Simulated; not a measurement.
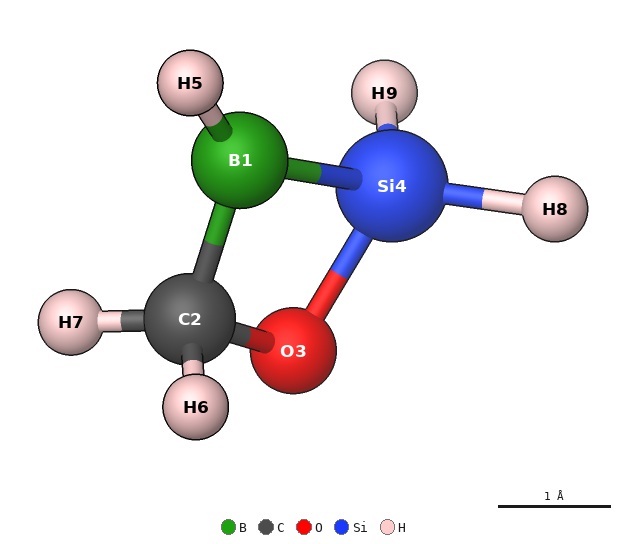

Orthographic view with a scale bar. The computed structure is the end point of a PBE-D4/def2-SVP optimisation. No frequency run is at hand to confirm it as a minimum.

Write Cartesian coordinates in Å in the frame of the picture: x to the right, y up, z towards the viewer, origin at the mean of the atomic positions.

```xyz
9
CH5BOSi
B   -0.35   0.68   0.79
C   -0.80  -0.74   0.29
O    0.13  -1.02  -0.80
Si   1.01   0.46  -0.68
H   -0.80   1.38   1.68
H   -0.75  -1.53   1.08
H   -1.86  -0.77  -0.07
H    2.47   0.25  -0.36
H    0.95   1.29  -1.94
```

The calculation behind this (9 atoms in its input) took 14 s of wall time on 2 threads of Arm Neoverse V2. The host was shared, and the program was a development build.
